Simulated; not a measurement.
**Nudged elastic band, with input and output: GaH₅O₃**

- system: GaH₅O₃
- method: RKS B3LYP-D4/def2-SVP

It belongs to a series of runs on one base structure; here: band between the two ends. Figures and captions count atoms from 1; the log counts them from 0 in places.

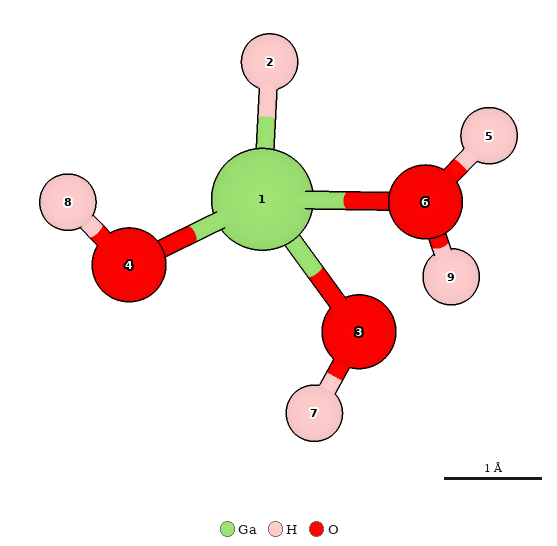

The input geometry (ball-and-stick view, seen at a tilt; atoms are numbered from 1 in the order of the input). Sticks mark near contacts.

The input
```yaml
crystal:
  periodic: [false, false, false]
  atoms:
    - { symbol: Ga, position_ang: [-0.237641, 0.421157, 0.497709] }
    - { symbol: H, position_ang: [-1.238752, 1.613754, 0.39483] }
    - { symbol: O, position_ang: [-0.831936, -1.314322, 0.33428] }
    - { symbol: O, position_ang: [1.336131, 0.43247, 1.37187] }
    - { symbol: H, position_ang: [-0.40091, 0.370468, -2.215168] }
    - { symbol: O, position_ang: [0.223543, -0.001799, -1.574607] }
    - { symbol: H, position_ang: [-0.399872, -1.931813, 0.938871] }
    - { symbol: H, position_ang: [1.673311, 1.309528, 1.590374] }
    - { symbol: H, position_ang: [-0.123876, -0.899342, -1.33816] }
basis:
  gaussian: { orbitals: def2-SVP }
hamiltonian:
  xc: b3lyp
  dispersion: d4
neb:
  order_check: false
  images: 7
  f_tol: 0.03
  max_iterations: 60
  final_atoms:
    - { symbol: Ga, position_ang: [0.40049188, -0.43543709, 0.23750283] }
    - { symbol: H, position_ang: [-1.69482303, 1.69790463, -0.5832809] }
    - { symbol: O, position_ang: [-0.75828968, -1.71845121, 0.6665067] }
    - { symbol: O, position_ang: [1.18069092, 0.52610247, 1.51782971] }
    - { symbol: H, position_ang: [-1.17721219, 1.43290389, -1.07578769] }
    - { symbol: O, position_ang: [0.79998193, -0.13956774, -1.47751423] }
    - { symbol: H, position_ang: [-0.90140827, -1.79661536, 1.61898201] }
    - { symbol: H, position_ang: [1.80826981, 1.17570722, 1.1744518] }
    - { symbol: H, position_ang: [0.34229665, -0.74244582, -2.07869123] }
  initial_path:
    images:
      - { positions_ang: [[-0.237641, 0.421157, 0.497709], [-1.238752, 1.613754, 0.39483], [-0.831936, -1.314322, 0.33428], [1.336131, 0.43247, 1.37187], [-0.40091, 0.370468, -2.215168], [0.223543, -0.001799, -1.574607], [-0.399872, -1.931813, 0.938871], [1.673311, 1.309528, 1.590374], [-0.123876, -0.899342, -1.33816]] }
      - { positions_ang: [[-0.19117453, 0.27582361, 0.49268834], [-1.23728899, 1.50224362, 0.1771351], [-0.86694177, -1.37552372, 0.48576804], [1.30367972, 0.44473728, 1.40265723], [-0.4870082, 0.49280341, -1.97942339], [0.22434341, 0.03101497, -1.60033523], [-0.50585448, -1.92545353, 1.15871808], [1.7072278, 1.27292754, 1.49502339], [0.05301504, -0.71847218, -1.63223255]] }
      - { positions_ang: [[-0.14470807, 0.13049021, 0.48766768], [-1.23582597, 1.39073325, -0.04055979], [-0.90194754, -1.43672545, 0.63725607], [1.27122843, 0.45700455, 1.43344445], [-0.5731064, 0.61513881, -1.74367878], [0.22514383, 0.06382895, -1.62606347], [-0.61183695, -1.91909407, 1.37856516], [1.74114459, 1.23632709, 1.39967277], [0.22990608, -0.53760235, -1.92630509]] }
      - { positions_ang: [[-0.0982416, -0.01484318, 0.48264702], [-1.23436296, 1.27922287, -0.25825469], [-0.93695331, -1.49792717, 0.78874411], [1.23877715, 0.46927183, 1.46423168], [-0.65920461, 0.73747422, -1.50793418], [0.22594424, 0.09664292, -1.6517917], [-0.71781943, -1.9127346, 1.59841224], [1.77506139, 1.19972663, 1.30432216], [0.40679713, -0.35673253, -2.22037764]] }
      - { positions_ang: [[-0.05177513, -0.16017658, 0.47762635], [-1.23289994, 1.1677125, -0.47594958], [-0.97195908, -1.55912889, 0.94023214], [1.20632586, 0.4815391, 1.49501891], [-0.74530281, 0.85980963, -1.27218957], [0.22674466, 0.1294569, -1.67751993], [-0.8238019, -1.90637513, 1.81825932], [1.80897818, 1.16312618, 1.20897155], [0.58368817, -0.17586271, -2.51445019]] }
      - { positions_ang: [[0.06129162, -0.22899171, 0.41759547], [-1.34838072, 1.30026053, -0.50278241], [-0.91854173, -1.59895947, 0.87180078], [1.19991713, 0.49267995, 1.50072161], [-0.85328016, 1.00308319, -1.2230891], [0.37005397, 0.06220074, -1.6275185], [-0.84320349, -1.87893519, 1.76843999], [1.80880109, 1.16627144, 1.20034161], [0.52334029, -0.31750848, -2.40551045]] }
      - { positions_ang: [[0.17435837, -0.29780683, 0.35756459], [-1.46386149, 1.43280857, -0.52961524], [-0.86512438, -1.63879005, 0.80336942], [1.19350839, 0.50382079, 1.50642431], [-0.9612575, 1.14635676, -1.17398863], [0.51336329, -0.00505542, -1.57751708], [-0.86260509, -1.85149524, 1.71862066], [1.80862399, 1.1694167, 1.19171168], [0.46299241, -0.45915426, -2.29657071]] }
      - { positions_ang: [[0.28742513, -0.36662196, 0.29753371], [-1.57934226, 1.5653566, -0.55644807], [-0.81170703, -1.67862063, 0.73493806], [1.18709966, 0.51496163, 1.51212701], [-1.06923485, 1.28963033, -1.12488816], [0.65667261, -0.07231158, -1.52751565], [-0.88200668, -1.8240553, 1.66880133], [1.8084469, 1.17256196, 1.18308174], [0.40264453, -0.60080004, -2.18763097]] }
      - { positions_ang: [[0.40049188, -0.43543709, 0.23750283], [-1.69482303, 1.69790463, -0.5832809], [-0.75828968, -1.71845121, 0.6665067], [1.18069092, 0.52610247, 1.51782971], [-1.17721219, 1.43290389, -1.07578769], [0.79998193, -0.13956774, -1.47751423], [-0.90140827, -1.79661536, 1.61898201], [1.80826981, 1.17570722, 1.1744518], [0.34229665, -0.74244582, -2.07869123]] }
```

Machine: 2 threads of Intel Xeon (Sapphire Rapids), 16 GiB of memory available, shared host.

Run as:
```bash
dft run input.yaml --threads 2 --pin off --max-ram 3072MiB --backend cpu --events-out ev --progress --plain --runs-dir out
```

What the program printed
```
Engine: dft, x86_64-unknown-linux-gnu
Functional definition: B3LYP
  parameter a0 = 0.2
  parameter ax = 0.72
  parameter ac = 0.81
  exchange = (1 - a0 - ax)*slater_x + ax*b88_x + a0*exact_x
  correlation = (1 - ac)*vwn_rpa_c + ac*lyp_c
1026 factors; integrals over basis functions are off by at most 3.5e-4 eV
mean field evaluation 1: about -58579.6459 eV, gradient 8.7e1 eV
mean field evaluation 2: about -58543.3648 eV, gradient 1.6e2 eV
mean field evaluation 4: about -58592.1315 eV, gradient 1.1e1 eV
mean field evaluation 8: about -58592.3270 eV, gradient 1.2e-1 eV
mean field -58592.32707279 eV, -2153.2283046192 hartree, gradient 5.1e-5 eV, S^2 0.000000; 0 other end points of the search recorded, 0 dependent functions left out
the calculation of the forces begins
reference -58592.32731369 eV, -2153.2283134720 hartree; 30, 30 occupied and 69, 69 virtual orbitals, 1026 factors
1028 factors; integrals over basis functions are off by at most 6.7e-4 eV
mean field evaluation 16: about -58577.6393 eV, gradient 9.1e1 eV
mean field -58591.92032125 eV, -2153.2133567759 hartree, gradient 4.8e-5 eV, S^2 0.000000; 0 other end points of the search recorded, 0 dependent functions left out
[... from here on the field's lines of each further geometry are left out, up to the last ...]
NEB iter   1: max|band force component| = 4.331e1 eV/Å  barrier→ = 5.6070 eV  barrier← = 5.1865 eV  Δτ_max = 0.2000 Å  (227 SCF iters)
NEB iter   2: max|band force component| = 1.826e0 eV/Å  barrier→ = 1.6163 eV  barrier← = 1.1958 eV  Δτ_max = 0.2000 Å  (204 SCF iters)
NEB iter   3: max|band force component| = 1.949e0 eV/Å  barrier→ = 1.4834 eV  barrier← = 1.0629 eV  Δτ_max = 0.1014 Å  (201 SCF iters)
NEB iter   4: max|band force component| = 1.760e0 eV/Å  barrier→ = 1.3957 eV  barrier← = 0.9752 eV  Δτ_max = 0.0984 Å  (189 SCF iters)
NEB iter   5: max|band force component| = 6.532e-1 eV/Å  barrier→ = 1.4570 eV  barrier← = 1.0365 eV  Δτ_max = 0.0744 Å  (183 SCF iters)
NEB iter   6: max|band force component| = 5.161e-1 eV/Å  barrier→ = 1.4020 eV  barrier← = 0.9815 eV  CI = image 5  Δτ_max = 0.1840 Å  (179 SCF iters)
NEB iter   7: max|band force component| = 7.798e-1 eV/Å  barrier→ = 1.5060 eV  barrier← = 1.0855 eV  CI = image 5  Δτ_max = 0.0897 Å  (190 SCF iters)
NEB iter   8: max|band force component| = 5.457e-1 eV/Å  barrier→ = 1.4730 eV  barrier← = 1.0525 eV  CI = image 5  Δτ_max = 0.1726 Å  (183 SCF iters)
NEB iter   9: max|band force component| = 3.822e-1 eV/Å  barrier→ = 1.4131 eV  barrier← = 0.9926 eV  CI = image 5  Δτ_max = 0.1267 Å  (191 SCF iters)
NEB iter  10: max|band force component| = 2.160e-1 eV/Å  barrier→ = 1.3693 eV  barrier← = 0.9488 eV  CI = image 5  Δτ_max = 0.0972 Å  (187 SCF iters)
NEB iter  11: max|band force component| = 1.642e-1 eV/Å  barrier→ = 1.3568 eV  barrier← = 0.9363 eV  CI = image 5  Δτ_max = 0.0399 Å  (176 SCF iters)
NEB iter  12: max|band force component| = 2.055e-1 eV/Å  barrier→ = 1.3568 eV  barrier← = 0.9363 eV  CI = image 5  Δτ_max = 0.0198 Å  (178 SCF iters)
NEB iter  13: max|band force component| = 1.429e-1 eV/Å  barrier→ = 1.3564 eV  barrier← = 0.9359 eV  CI = image 5  Δτ_max = 0.0396 Å  (175 SCF iters)
NEB iter  14: max|band force component| = 5.824e-2 eV/Å  barrier→ = 1.3551 eV  barrier← = 0.9346 eV  CI = image 5  Δτ_max = 0.0226 Å  (173 SCF iters)
NEB iter  15: max|band force component| = 3.048e-2 eV/Å  barrier→ = 1.3546 eV  barrier← = 0.9341 eV  CI = image 5  Δτ_max = 0.0119 Å  (174 SCF iters)
the calculation of the forces begins
reference -58591.87786113 eV, -2153.2117963954 hartree; 30, 30 occupied and 69, 69 virtual orbitals, 1028 factors
1028 factors; integrals over basis functions are off by at most 5.8e-4 eV
mean field evaluation 832: about -58590.9254 eV, gradient 5.0e0 eV
mean field -58590.97106373 eV, -2153.1784722053 hartree, gradient 4.9e-5 eV, S^2 0.000000; 1 other end points of the search recorded, 0 dependent functions left out
the calculation of the forces begins
reference -58590.97130271 eV, -2153.1784809879 hartree; 30, 30 occupied and 69, 69 virtual orbitals, 1028 factors
NEB iter  16: max|band force component| = 1.615e-2 eV/Å  barrier→ = 1.3544 eV  barrier← = 0.9339 eV  CI = image 5  Δτ_max = 0.0000 Å  (354 SCF iters)
```

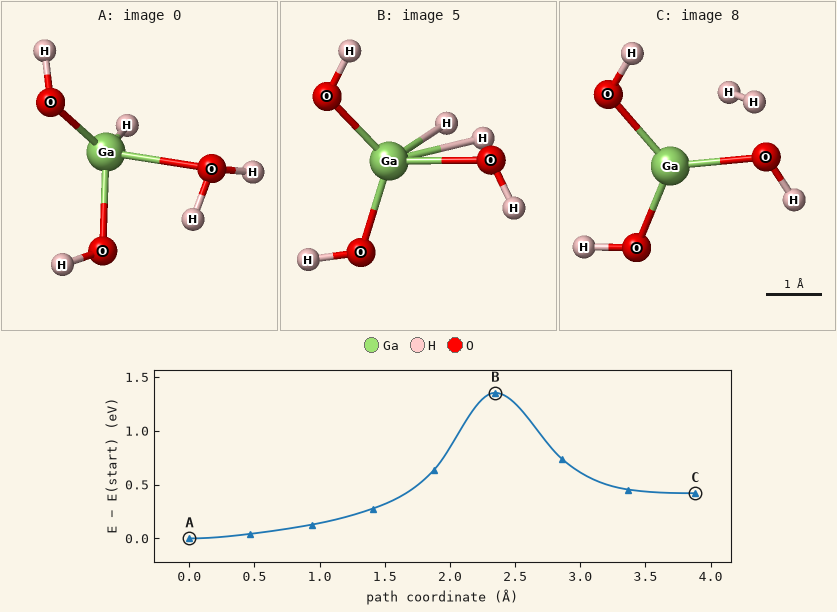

Images of the last band (counted from 0; ball-and-stick, seen at an oblique angle) above the energy along the path; the line is a cubic interpolation that uses the forces. The highest image is number 5, 1.354 eV above the start and 0.934 eV above the end (the climbing image); the end lies 0.420 eV above the start. The path is 3.88 Å long. The band converged in 16 iterations.

```
Total energy: -58591.20883814 eV, -2153.1872102540 hartree
Atom 0 at     0.012547    -0.062579     0.334268 Å, force     0.004210     0.002237    -0.003807 eV/Å
Atom 1 at    -1.132862     1.227052    -0.358259 Å, force    -0.000096     0.002299    -0.001542 eV/Å
Atom 2 at    -0.878039    -1.583429     0.617815 Å, force    -0.002927     0.000811    -0.000948 eV/Å
Atom 3 at     1.199588     0.557472     1.514597 Å, force     0.003010    -0.001565    -0.002221 eV/Å
Atom 4 at    -0.616332     0.885348    -1.160416 Å, force    -0.006451     0.009324     0.010929 eV/Å
Atom 5 at     0.381201     0.158011    -1.559155 Å, force    -0.003200    -0.014808    -0.005281 eV/Å
Atom 6 at    -0.811458    -1.909162     1.524492 Å, force     0.001388    -0.000276     0.000763 eV/Å
Atom 7 at     1.702416     1.323294     1.209454 Å, force    -0.004200     0.001687     0.003435 eV/Å
Atom 8 at     0.142936    -0.595906    -2.122796 Å, force     0.008266     0.000290    -0.001328 eV/Å
Dipole moment:     0.025892     0.037509    -0.181614 e Å
this run last wrote the band of iteration 16 to [file]
```

The last band as extended XYZ (Å, eV, eV/Å)
```
9
Properties=species:S:1:pos:R:3:forces:R:3 image=0 energy=-58592.56300
Ga   -0.2376    0.4212    0.4977    0.0042  -0.0187   0.0092
H    -1.2388    1.6138    0.3948   -0.0061   0.0024  -0.0026
O    -0.8319   -1.3143    0.3343    0.0169   0.0063   0.0156
O     1.3361    0.4325    1.3719   -0.0036   0.0074  -0.0033
H    -0.4009    0.3705   -2.2152    0.0039  -0.0029   0.0037
O     0.2235   -0.0018   -1.5746   -0.0031  -0.0009  -0.0149
H    -0.3999   -1.9318    0.9389   -0.0135   0.0045  -0.0101
H     1.6733    1.3095    1.5904    0.0011  -0.0045   0.0018
H    -0.1239   -0.8993   -1.3382    0.0001   0.0063   0.0006
9
Properties=species:S:1:pos:R:3:forces:R:3 image=1 energy=-58592.52049
Ga   -0.2495    0.3356    0.5192   -0.0027   0.0294  -0.0011
H    -1.2491    1.5252    0.3299   -0.0052   0.0297   0.0350
O    -0.8534   -1.3810    0.4416    0.0125   0.0209  -0.0422
O     1.3291    0.4264    1.3842    0.0050  -0.0028  -0.0062
H    -0.4086    0.5276   -2.1199    0.0027  -0.0402  -0.0398
O     0.2490    0.0697   -1.5743   -0.0096  -0.0158   0.0038
H    -0.5007   -1.9480    1.1394    0.0251   0.0006  -0.0620
H     1.6849    1.3190    1.4699   -0.0018   0.0012   0.0316
H    -0.0017   -0.8743   -1.5901   -0.0261  -0.0231   0.0809
9
Properties=species:S:1:pos:R:3:forces:R:3 image=2 energy=-58592.43504
Ga   -0.2489    0.2457    0.5293   -0.0160   0.0434   0.0056
H    -1.2469    1.4215    0.2312   -0.0211   0.0580   0.0850
O    -0.8738   -1.4532    0.5577   -0.0043   0.0321  -0.0336
O     1.3154    0.4259    1.4086    0.0084  -0.0173  -0.0245
H    -0.4187    0.6691   -1.9855    0.0104  -0.0400  -0.1147
O     0.2737    0.1248   -1.5792   -0.0200  -0.0145   0.0117
H    -0.5678   -1.9662    1.3164    0.0533  -0.0040  -0.0726
H     1.6766    1.3203    1.3800   -0.0066  -0.0036   0.0508
H     0.0903   -0.7878   -1.8586   -0.0042  -0.0542   0.0922
9
Properties=species:S:1:pos:R:3:forces:R:3 image=3 energy=-58592.28544
Ga   -0.2171    0.1590    0.5178   -0.0808   0.0981   0.0627
H    -1.2098    1.3027    0.0594   -0.0609   0.0869   0.2037
O    -0.8635   -1.5229    0.6090   -0.0136   0.0476  -0.0156
O     1.2856    0.4557    1.4642    0.0382  -0.0628  -0.0296
H    -0.4286    0.7568   -1.7513    0.0421  -0.0149  -0.2988
O     0.3251    0.1633   -1.5925   -0.0107  -0.0380   0.0031
H    -0.6845   -1.9697    1.4457    0.0886  -0.0299  -0.0593
H     1.6812    1.3204    1.2986   -0.0221   0.0020   0.0674
H     0.1117   -0.6652   -2.0509    0.0190  -0.0890   0.0665
9
Properties=species:S:1:pos:R:3:forces:R:3 image=4 energy=-58591.92608
Ga   -0.1372    0.0658    0.4551   -0.4742   0.4154   0.3716
H    -1.1436    1.2169   -0.1550   -0.0414  -0.0585   0.5943
O    -0.8612   -1.5727    0.6117    0.0600   0.0369  -0.0054
O     1.2471    0.5062    1.5060    0.1302  -0.1267  -0.0056
H    -0.4643    0.7770   -1.4379    0.4697  -0.3584  -0.8735
O     0.3468    0.2029   -1.5915   -0.0796   0.1080  -0.1073
H    -0.7883   -1.9379    1.5025    0.0742  -0.0711  -0.0397
H     1.7024    1.3125    1.2329   -0.0344   0.0149   0.0578
H     0.0982   -0.5706   -2.1239   -0.1045   0.0395   0.0078
9
Properties=species:S:1:pos:R:3:forces:R:3 image=5 energy=-58591.20860
Ga    0.0125   -0.0626    0.3343    0.0042   0.0022  -0.0038
H    -1.1329    1.2271   -0.3583   -0.0001   0.0023  -0.0015
O    -0.8780   -1.5834    0.6178   -0.0029   0.0008  -0.0009
O     1.1996    0.5575    1.5146    0.0030  -0.0016  -0.0022
H    -0.6163    0.8853   -1.1604   -0.0065   0.0093   0.0109
O     0.3812    0.1580   -1.5592   -0.0032  -0.0148  -0.0053
H    -0.8115   -1.9092    1.5245    0.0014  -0.0003   0.0008
H     1.7024    1.3233    1.2095   -0.0042   0.0017   0.0034
H     0.1429   -0.5959   -2.1228    0.0083   0.0003  -0.0013
9
Properties=species:S:1:pos:R:3:forces:R:3 image=6 energy=-58591.82208
Ga    0.1966   -0.2225    0.2244    0.4059  -0.3472  -0.2441
H    -1.2452    1.3272   -0.4118   -0.2495   0.2235  -0.0853
O    -0.8879   -1.5797    0.6227   -0.0086   0.0009   0.0041
O     1.1329    0.5932    1.5041   -0.1222   0.0546  -0.0335
H    -0.8210    1.0761   -1.0255   -0.4660   0.4333   0.3179
O     0.5732    0.0232   -1.5417    0.3906  -0.2841   0.0375
H    -0.8359   -1.8717    1.5417   -0.0321   0.0589   0.0220
H     1.7007    1.3113    1.1957    0.0126  -0.0411  -0.0367
H     0.1865   -0.6569   -2.1096    0.0694  -0.0988   0.0180
9
Properties=species:S:1:pos:R:3:forces:R:3 image=7 energy=-58592.10866
Ga    0.3302   -0.3561    0.1973    0.0559  -0.0498  -0.0113
H    -1.4501    1.4836   -0.4093   -0.0835   0.0659   0.0076
O    -0.8323   -1.6385    0.6215    0.0273  -0.0252  -0.0023
O     1.1082    0.5959    1.4872   -0.0083  -0.0028  -0.0138
H    -1.0106    1.2702   -0.9963   -0.0801   0.0771   0.0174
O     0.7542   -0.1090   -1.5253    0.0632  -0.0556   0.0098
H    -0.9031   -1.7922    1.5726   -0.0222   0.0262   0.0096
H     1.7268    1.2618    1.1598    0.0102  -0.0198  -0.0117
H     0.2767   -0.7156   -2.1076    0.0374  -0.0161  -0.0053
9
Properties=species:S:1:pos:R:3:forces:R:3 image=8 energy=-58592.14251
Ga    0.4005   -0.4354    0.2375   -0.0032  -0.0028   0.0013
H    -1.6948    1.6979   -0.5833   -0.0038   0.0012  -0.0005
O    -0.7583   -1.7185    0.6665    0.0006   0.0007  -0.0009
O     1.1807    0.5261    1.5178    0.0002   0.0015  -0.0040
H    -1.1772    1.4329   -1.0758    0.0030  -0.0019  -0.0003
O     0.8000   -0.1396   -1.4775    0.0028  -0.0010   0.0020
H    -0.9014   -1.7966    1.6190    0.0010   0.0001  -0.0008
H     1.8083    1.1757    1.1745    0.0019   0.0000   0.0020
H     0.3423   -0.7424   -2.0787   -0.0025   0.0023   0.0013
```

Key numbers

- outcome: converged
- highest image above the start: 1.354 eV
- highest image above the end: 0.934 eV
- wall time: 3.1 min (CPU time 5.8 min)
- peak memory: 0.24 GiB

Notes

Whether the highest image is a saddle point, and of what order, was not checked.
